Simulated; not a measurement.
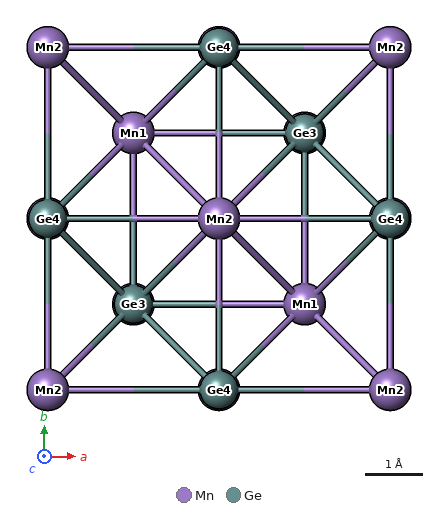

Solid MnGe (a generated structure, set up in Fd-3m) (coarse preliminary run), before the relaxation. Style: ball-and-stick. Shown: the conventional cell (4 times the calculation's cell), along the c axis. Lengths and directions refer to the drawn axes.

Theory: DFT PBE, scalar-relativistic, plane waves, PAW.

The input:
```yaml
crystal:
  lattice:
    - [0.0, 3.0471460478, 3.0471460478]
    - [3.0471460478, 0.0, 3.0471460478]
    - [3.0471460478, 3.0471460478, 0.0]
  atoms:
    - { symbol: Mn, position: [0.25, 0.25, 0.25], spin: 2.4 }
    - { symbol: Mn, position: [0.0, 0.0, 0.0], spin: 2.4 }
    - { symbol: Ge, position: [0.75, 0.75, 0.75] }
    - { symbol: Ge, position: [0.5, 0.5, 0.5] }
basis:
  ecutwfc: 420
kpoints:
  mp_grid: { grid: [6, 6, 6] }
hamiltonian:
  xc: pbe
scf:
  occupations: { method: gaussian, width: 0.1 }
  lower_state_search: "off"
output:
  forces: true
  stress: true
  eigenvalues: true
  populations: true
magnetization:
  spin_polarized: true
relax:
  adjacent_minimum: "off"
  f_tol: 0.04
  max_steps: 70
  cell: { stress_tol: 0.4 }
```

Command:
```bash
dft run input.yaml --threads 1 --pin off --max-ram 2560MiB --backend cpu --events-out ev --progress --plain --runs-dir out
```

### Predict the outcome.

The atoms keep their places relative to the cell (all moves are under 0.005 Å). The drawn cell changes as follows: a = b = c 6.094 → 6.054 Å (−0.7 %); the volume changes by −2.0 %. Near-neighbour distances that change, for instance: Mn1–Ge3 3.047 → 3.027 Å, Ge3–Ge4 2.639 → 2.621 Å, Mn1–Mn2 2.639 → 2.621 Å, Mn1–Ge4 2.639 → 2.621 Å. The space group stays Fd-3m (No. 227). Over 1 accepted move (2 points after the start) the energy falls by 10.1 meV per cell of the calculation. All forces vanish by symmetry, so only the cell relaxes. Pressure: −2.58 GPa at the start and −0.26 GPa at the end. At 1 point the geometry stayed and the basis and grid were re-selected for the new cell (energy shift of 0.4 meV per cell of the calculation at most each time).

Final geometry:

```
Mn Ge
1.0
     0.00000    3.02688    3.02688
     3.02688    0.00000    3.02688
     3.02688    3.02688    0.00000
Mn Ge
2 2
Direct
  0.25000 0.25000 0.25000
  0.00000 0.00000 0.00000
  0.75000 0.75000 0.75000
  0.50000 0.50000 0.50000
```

Cost: the PBE cell relaxation behind this (4 atoms in its input) took 15 s on one thread of Intel Xeon at 2.7 GHz, with a peak memory of 0.41 GiB. The host was shared with other jobs. The program was a development build.
